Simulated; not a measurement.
**Si63 defect cell: single point and relaxing the atoms**

The task, for Si63 defect cell: 2 runs in a chain (single point and relaxing the atoms).

Computed with an electronic-structure code (DFT HSE06, scalar-relativistic, plane waves, PAW, unless a step's input says otherwise).

**1. Starting point**

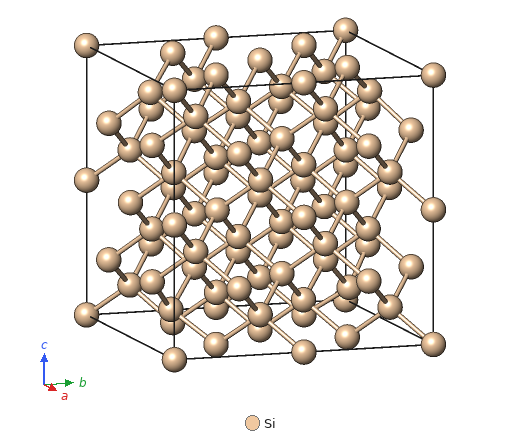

Start, viewed slightly off an axis; silicon light orange. Atoms on the faces are drawn again on the opposite ones.

Coordinates:

```cif
data_structure
_symmetry_space_group_name_H-M 'P-43m'
_symmetry_Int_Tables_number 215
_cell_length_a 10.9404
_cell_length_b 10.9404
_cell_length_c 10.9404
_cell_angle_alpha 90.000
_cell_angle_beta 90.000
_cell_angle_gamma 90.000
_cell_volume 1309.49
loop_
_atom_site_label
_atom_site_type_symbol
_atom_site_symmetry_multiplicity
_atom_site_Wyckoff_symbol
_atom_site_fract_x
_atom_site_fract_y
_atom_site_fract_z
_atom_site_occupancy
Si1 Si 12 i 0.24654 0.24654 0.00026 1
Si2 Si 3 d 0.50000 0.00000 0.00000 1
Si3 Si 12 i 0.24962 0.49981 0.24962 1
Si4 Si 3 c 0.50000 0.50000 0.00000 1
Si5 Si 1 b 0.50000 0.50000 0.50000 1
Si6 Si 4 e 0.11637 0.11637 0.11637 1
Si7 Si 12 i 0.37382 0.37382 0.12499 1
Si8 Si 12 i 0.62557 0.12479 0.12479 1
Si9 Si 4 e 0.37492 0.62508 0.37492 1
```

**2. Single point: Si63 defect cell, no spin**

Input file input.yaml:

```yaml
crystal:
  lattice:
    - [10.940434, 0.0, 0.0]
    - [0.0, 10.940434, 0.0]
    - [0.0, 0.0, 10.940434]
  atoms:
    - { symbol: Si, position: [0.74653, 0.24653, 0.00029] }
    - { symbol: Si, position: [0.746568, 0.000238, 0.246559] }
    - { symbol: Si, position: [0.0, 0.0, 0.0] }
    - { symbol: Si, position: [0.25347, 0.24653, 0.99971] }
    - { symbol: Si, position: [0.5, 0.5, 0.0] }
    - { symbol: Si, position: [0.74653, 0.75347, 0.99971] }
    - { symbol: Si, position: [0.253432, 0.999762, 0.246559] }
    - { symbol: Si, position: [0.500238, 0.246568, 0.246559] }
    - { symbol: Si, position: [0.749623, 0.499807, 0.249615] }
    - { symbol: Si, position: [0.5, 0.0, 0.5] }
    - { symbol: Si, position: [0.749638, 0.249638, 0.499819] }
    - { symbol: Si, position: [0.746568, 0.999762, 0.753441] }
    - { symbol: Si, position: [0.0, 0.5, 0.0] }
    - { symbol: Si, position: [0.25347, 0.75347, 0.00029] }
    - { symbol: Si, position: [0.999807, 0.249623, 0.249615] }
    - { symbol: Si, position: [0.250377, 0.500193, 0.249615] }
    - { symbol: Si, position: [0.499762, 0.753432, 0.246559] }
    - { symbol: Si, position: [0.0, 0.0, 0.5] }
    - { symbol: Si, position: [0.250362, 0.249638, 0.500181] }
    - { symbol: Si, position: [0.5, 0.5, 0.5] }
    - { symbol: Si, position: [0.749638, 0.750362, 0.500181] }
    - { symbol: Si, position: [0.253432, 0.000238, 0.753441] }
    - { symbol: Si, position: [0.499762, 0.246568, 0.753441] }
    - { symbol: Si, position: [0.749623, 0.500193, 0.750385] }
    - { symbol: Si, position: [0.000193, 0.750377, 0.249615] }
    - { symbol: Si, position: [0.0, 0.5, 0.5] }
    - { symbol: Si, position: [0.250362, 0.750362, 0.499819] }
    - { symbol: Si, position: [0.000193, 0.249623, 0.750385] }
    - { symbol: Si, position: [0.250377, 0.499807, 0.750385] }
    - { symbol: Si, position: [0.500238, 0.753432, 0.753441] }
    - { symbol: Si, position: [0.999807, 0.750377, 0.750385] }
    - { symbol: Si, position: [0.616343, 0.116343, 0.11642] }
    - { symbol: Si, position: [0.873808, 0.373808, 0.125022] }
    - { symbol: Si, position: [0.873797, 0.125033, 0.373803] }
    - { symbol: Si, position: [0.125546, 0.12482, 0.12479] }
    - { symbol: Si, position: [0.37518, 0.374454, 0.12479] }
    - { symbol: Si, position: [0.62482, 0.625546, 0.12479] }
    - { symbol: Si, position: [0.874454, 0.87518, 0.12479] }
    - { symbol: Si, position: [0.375187, 0.124813, 0.374465] }
    - { symbol: Si, position: [0.625033, 0.373797, 0.373803] }
    - { symbol: Si, position: [0.874935, 0.625065, 0.37491] }
    - { symbol: Si, position: [0.624813, 0.124813, 0.625535] }
    - { symbol: Si, position: [0.874935, 0.374935, 0.62509] }
    - { symbol: Si, position: [0.874454, 0.12482, 0.87521] }
    - { symbol: Si, position: [0.126192, 0.626192, 0.125022] }
    - { symbol: Si, position: [0.383657, 0.883657, 0.11642] }
    - { symbol: Si, position: [0.125065, 0.374935, 0.37491] }
    - { symbol: Si, position: [0.374967, 0.626203, 0.373803] }
    - { symbol: Si, position: [0.624813, 0.875187, 0.374465] }
    - { symbol: Si, position: [0.126203, 0.125033, 0.626197] }
    - { symbol: Si, position: [0.374967, 0.373797, 0.626197] }
    - { symbol: Si, position: [0.625033, 0.626203, 0.626197] }
    - { symbol: Si, position: [0.873797, 0.874967, 0.626197] }
    - { symbol: Si, position: [0.383657, 0.116343, 0.88358] }
    - { symbol: Si, position: [0.62482, 0.374454, 0.87521] }
    - { symbol: Si, position: [0.873808, 0.626192, 0.874978] }
    - { symbol: Si, position: [0.126203, 0.874967, 0.373803] }
    - { symbol: Si, position: [0.125065, 0.625065, 0.62509] }
    - { symbol: Si, position: [0.375187, 0.875187, 0.625535] }
    - { symbol: Si, position: [0.126192, 0.373808, 0.874978] }
    - { symbol: Si, position: [0.37518, 0.625546, 0.87521] }
    - { symbol: Si, position: [0.616343, 0.883657, 0.88358] }
    - { symbol: Si, position: [0.125546, 0.87518, 0.87521] }
scf:
  occupations: { method: gaussian, width: 0.02 }
output:
  forces: true
  stress: false
  eigenvalues: true
hamiltonian:
  xc: hse06
kpoints:
  mp_grid: { grid: [2, 2, 2], shift: [0.5, 0.5, 0.5] }
```

The run is started by

```bash
$ dft run input.yaml --threads 8 --pin off --max-ram 24576MiB --backend cpu --events-out ev --progress --plain --runs-dir out
```

Output, cut to the lines that bear on the results:

```text
Warning: RAYON_NUM_THREADS=8 ignored (pool sized by the plan → 8); use --threads N
[...]
Pseudopotentials: kind: paw
Pseudopotential: Si, paw, valence charge 4, recommended cutoff 420 eV (normal), Si.paw
Functional definition: HSE06
[...]
Crystal: 63 atoms, lattice volume = 1309.494 Å³
Basis set: ecut = 420 eV, 25677 PW (Γ), exchange–correlation on 150×150×150 points (8 copies of the dense FFT grid, shifted against one another)
Bands: 189, of which v1, the nominal top of the filled ones, is band 126 counted from 1 (125 counted from 0)
Symmetry: 8 space group operations
Space group: P-42m (ITA 111), of the structure as read, at distance tolerance 1.1e-4 Å
k-points: 1 of 8 (time reversal used)
[...]
SCF iter   1: F=—  HF=-40052.345149 eV  |F-HF|=—  |Δ(HF+E_count)|=         —  Δρ=2.26e-3  dr2=2.11e-1  ethr=1.77e-3  ⟨swp⟩=19.0  Hψ=1125  notcnv=0
[...]
SCF 1 stopped early in 6 iterations: F = -40052.312627 eV  dr2 = 6.61e-6
[...]
Frozen-core exchange: fock
[...]
SCF 2 stopped early in 8 iterations: F = -40081.883303 eV  dr2 = 2.30e-5
[...]
hybrid outer 1: dexx = +1.215e-1 eV, tail = 9.00e-5 eV
[...]
Frozen-core exchange: fock
[...]
SCF iter   6: F=-40081.882770 eV  HF=-40081.882770 eV  |F-HF|=4.07e-10  |Δ(HF+E_count)|=   5.73e-9  Δρ=4.15e-7  dr2=1.07e-8  ethr=1.01e-11  ⟨swp⟩=3.0  Hψ=360  notcnv=0
[...]
hybrid outer 2: dexx = +3.127e-6 eV, tail = 3.47e-8 eV, Δε = 5.74e-4 eV (about 1.28e-5 eV left of the loop's levels), ΔF = 6.76e-4 eV/Å (tail 1.49e-4)
hybrid SCF converged: 2 outer / 14 inner (+6 warm-up), last move |dexx| = 3.13e-6 eV, tail = 3.47e-8 eV
Stability not checked: this state was not tested for a lower state beside it, because the functional holds exact exchange (a hybrid, or Hartree-Fock), whose exchange loop this test does not read (fock_operator; see scf.lower_state_search)
Free energy (F): -40081.882771 eV
Frozen-core exchange: fock
[...]
E sigma→0 (E₀):  -40081.882771 eV
Fermi energy:    5.992449 eV
[...]
--- Forces (eV/Å), atoms counted from 1 ---
  atom   1  Si    -0.00106226    -0.00106226    -0.05835926
  atom   2  Si    -0.00230948    -0.05733990    -0.00081336
  atom   3  Si    -0.00000000     0.00000000     0.00000000
  atom   4  Si     0.00106226    -0.00106226     0.05835926
  atom   5  Si    -0.00000000     0.00000000     0.00000000
  atom   6  Si    -0.00106226     0.00106226     0.05835926
  atom   7  Si     0.00230948     0.05733990    -0.00081336
  atom   8  Si    -0.05733990    -0.00230948    -0.00081336
[...]
--- Band table (eV) ---
[...]
```

It took 1.7 min on 8 threads of AMD EPYC 9R45 (Zen 5), shared host; peak memory 11 GiB.

(Continued in part 2 of 2.)
